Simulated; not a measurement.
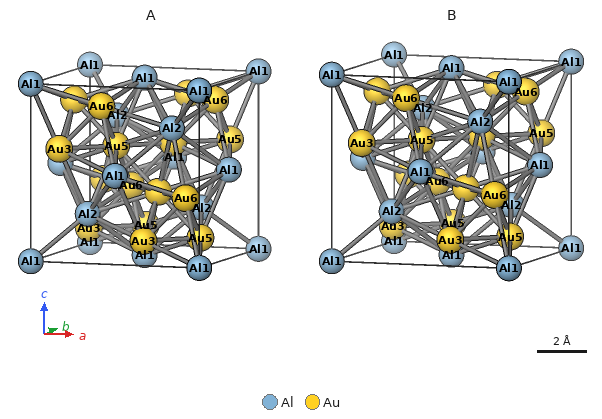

Two geometries of solid AlAu2 (built on the cubic Laves (C15)_227 type) (coarse preliminary run), drawn at one scale. One is the start of a relaxation, the other its converged end. The picture is a ball-and-stick view of the conventional cell (4 times the calculation's cell), seen slightly off an axis. Lengths and directions refer to the drawn axes.

Level of theory: DFT PBE, scalar-relativistic, plane waves, PAW. Settings: plane-wave cutoff 420 eV; k-point mesh 4 × 4 × 4; occupations gaussian; smearing width 0.1 eV; no spin polarisation; cell and atoms relaxed; force threshold 0.04 eV/Å; at most 70 steps.

**Which geometry has the lower energy?**

Structure B is the relaxed one. Case: cubic Laves (C15) type (Fd-3m, No. 227). Over 2 accepted moves (3 points after the start) the energy falls by 178 meV per atom. All forces vanish by symmetry, so only the cell relaxes. Pressure: 24.41 GPa at the start and 0.39 GPa at the end. At 1 point the geometry stayed and the basis and grid were re-selected for the new cell (energy shift of 1.0 meV per atom at most each time). No atom moves by more than 0.005 Å relative to the cell. The drawn cell changes as follows: a = b = c 7.351 → 7.730 Å (+5.1 %); the volume changes by +16.3 %. Among the contacts that change: Al–Al 3.183 → 3.347 Å, Al–Au 3.048 → 3.205 Å, Au–Au 2.599 → 2.733 Å. The space group stays Fd-3m (No. 227).

Time and hardware: the PBE cell relaxation behind this (6 atoms in its input) took 6.3 s (wall time) on one thread of Intel Xeon Platinum 8581C (Emerald Rapids), with a peak memory of 0.44 GiB. Command: `dft run input.yaml --threads 1 --pin off --max-ram 2560MiB --backend cpu --events-out ev --progress --plain --runs-dir out`. The host was shared, and the program was a development build.
